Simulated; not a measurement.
# States layer by layer in F/Pb(110)

The density of states of F/Pb(110), projected onto the atoms of each layer (PBE, 3 × 5 k-points in the plane). Symbols along the top name the layers, the dashed line is the Fermi level. The brightest or darkest 1 % of values share one colour.

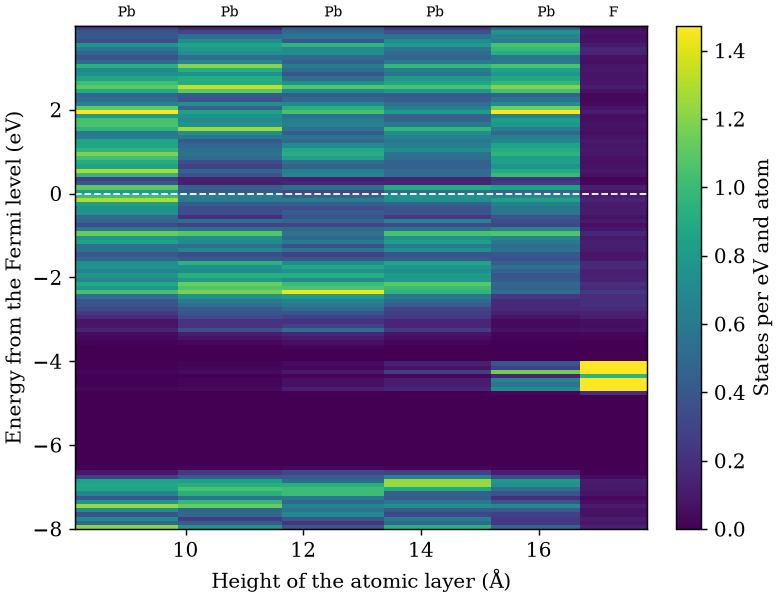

The filled F states in this window gather around −4.4 eV: 90 % of them lie within 0.75 eV of it. Within 1 eV of the Fermi level the Pb layer at 9.0 Å has the most states, 0.82 per eV and atom, and the F layer at 17.3 Å the fewest, 0.09. There is one F atom to 34.7 Å² of surface. F sits on the upper face alone. The lower face is bare. Spin–orbit coupling is left out.

Values given without a source come from calculations.

The run (relaxation of atoms and DOS, PBE, Pb10F, 22 atoms, k-mesh 3×5×1, cutoff 420 eV) took 8.8 min on 4 threads of Arm Neoverse V1, shared host.
